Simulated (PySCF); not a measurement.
# C₄H₁₀O₂Si₂: excited-state calculation

C₄H₁₀O₂Si₂, computed with TDDFT PBE0/def2-SVPD, vertical, gas phase, core orbitals frozen in the response (PySCF 2.14.0).

The run did not end well. The geometry comes from this level: GFN2-xTB.

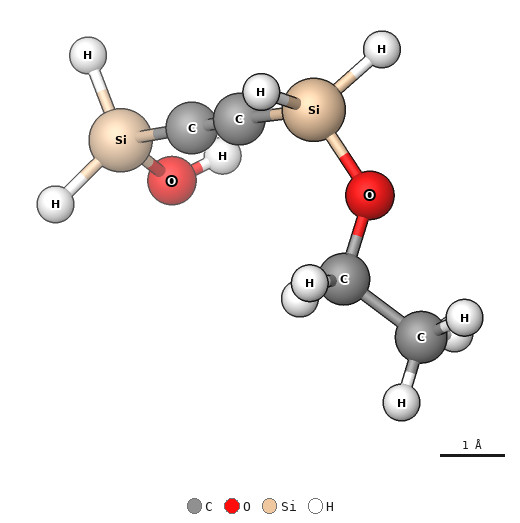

*The structure as given in the input (ball-and-stick view, seen at a tilt).*

Bond lengths as drawn: C–C 1.21 to 1.52 Å, C–H 1.09 to 1.10 Å, C–O 1.40 Å, C–Si 1.86 Å, H–O 0.95 Å, H–Si 1.46 to 1.47 Å and O–Si 1.62 to 1.63 Å.

**The input**
```
{"job": {"kind": "uv", "xc": "PBE0", "basis": "def2-SVPD", "nstates": 6, "ntriplets": 5, "tda": false, "scf": {"diis": false, "max_cycle": 66}}, "charge": 0, "multiplicity": 1}
C     -3.128624    -1.295720    -0.304723
C     -2.200036    -0.166347     0.114705
O     -1.513206    -0.533583     1.274791
Si    -0.360095     0.257077     2.094255
C      1.113167     0.616026     1.021101
C      2.052645     0.827191     0.286249
Si     3.509594     1.119875    -0.826065
O      3.873120    -0.225588    -1.668749
H     -3.838709    -1.508179     0.490814
H     -2.551189    -2.195272    -0.501495
H     -3.671410    -1.015690    -1.203302
H     -1.480877     0.052619    -0.685192
H     -2.778441     0.746539     0.307250
H     -0.072480    -0.740253     3.115232
H     -0.833944     1.554980     2.593877
H      3.192407     2.060175    -1.892189
H      4.633780     1.513409     0.029394
H      4.045538    -1.060940    -1.244225
```

The first line tells a small driver script what to run in PySCF; the rest is the geometry in Å.

Hardware: 1 CPU thread, shared host.

Command:
```bash
OMP_NUM_THREADS=1 python <driver script> task.json out
```

**Log**
```
final grid: 144824 points
cycle   1  E = -886.7300094339  dE =  7.954e-01  |g| = 9.377e-01  |ddm| = 7.901e+00
cycle   2  E = -886.4633228447  dE =  2.667e-01  |g| = 1.495e+00  |ddm| = 2.852e+00
cycle   3  E = -886.0465156952  dE =  4.168e-01  |g| = 2.146e+00  |ddm| = 3.677e+00
cycle   4  E = -881.6257207041  dE =  4.421e+00  |g| = 4.472e+00  |ddm| = 9.292e+00
cycle   5  E = -855.3834310442  dE =  2.624e+01  |g| = 9.113e+00  |ddm| = 1.594e+01
cycle   6  E = -715.8424447412  dE =  1.395e+02  |g| = 1.537e+01  |ddm| = 2.489e+02
cycle   7  E = -426.0283722018  dE =  2.898e+02  |g| = 2.323e+01  |ddm| = 3.373e+02
cycle   8  E = -250.4093023839  dE =  1.756e+02  |g| = 2.093e+01  |ddm| = 2.291e+03
cycle   9  E = -314.0386151751  dE = -6.363e+01  |g| = 2.028e+01  |ddm| = 2.191e+03
cycle  10  E = -213.9511539760  dE =  1.001e+02  |g| = 1.692e+01  |ddm| = 2.327e+03
[... 46 cycles left out ...]
cycle  57  E = -315.4812301762  dE = -1.020e+02  |g| = 2.052e+01  |ddm| = 2.272e+03
cycle  58  E = -213.4915283407  dE =  1.020e+02  |g| = 1.688e+01  |ddm| = 2.272e+03
cycle  59  E = -315.4812301762  dE = -1.020e+02  |g| = 2.052e+01  |ddm| = 2.272e+03
cycle  60  E = -213.4915283407  dE =  1.020e+02  |g| = 1.688e+01  |ddm| = 2.272e+03
cycle  61  E = -315.4812301762  dE = -1.020e+02  |g| = 2.052e+01  |ddm| = 2.272e+03
cycle  62  E = -213.4915283407  dE =  1.020e+02  |g| = 1.688e+01  |ddm| = 2.272e+03
cycle  63  E = -315.4812301762  dE = -1.020e+02  |g| = 2.052e+01  |ddm| = 2.272e+03
cycle  64  E = -213.4915283407  dE =  1.020e+02  |g| = 1.688e+01  |ddm| = 2.272e+03
cycle  65  E = -315.4812301762  dE = -1.020e+02  |g| = 2.052e+01  |ddm| = 2.272e+03
cycle  66  E = -213.4915283407  dE =  1.020e+02  |g| = 1.688e+01  |ddm| = 2.272e+03
SCF not converged, last energy = -213.4915283407
```

**Outcome**

| quantity | value |
| --- | --- |
| outcome | not converged |
| total energy | −213.491528 hartree |
| HOMO | −131.11 eV |
| LUMO | −130.02 eV |
| dipole moment | 1110.67 D |
| wall time | 1.8 min |
| peak memory | 0.86 GiB |

Some settings of this run were drawn to be unusual or wrong. The run did not converge. At least one of its steps failed, so the values that rest on that step are not results.

Hardware used: one thread of Arm Neoverse V2. The machine was shared with other jobs.
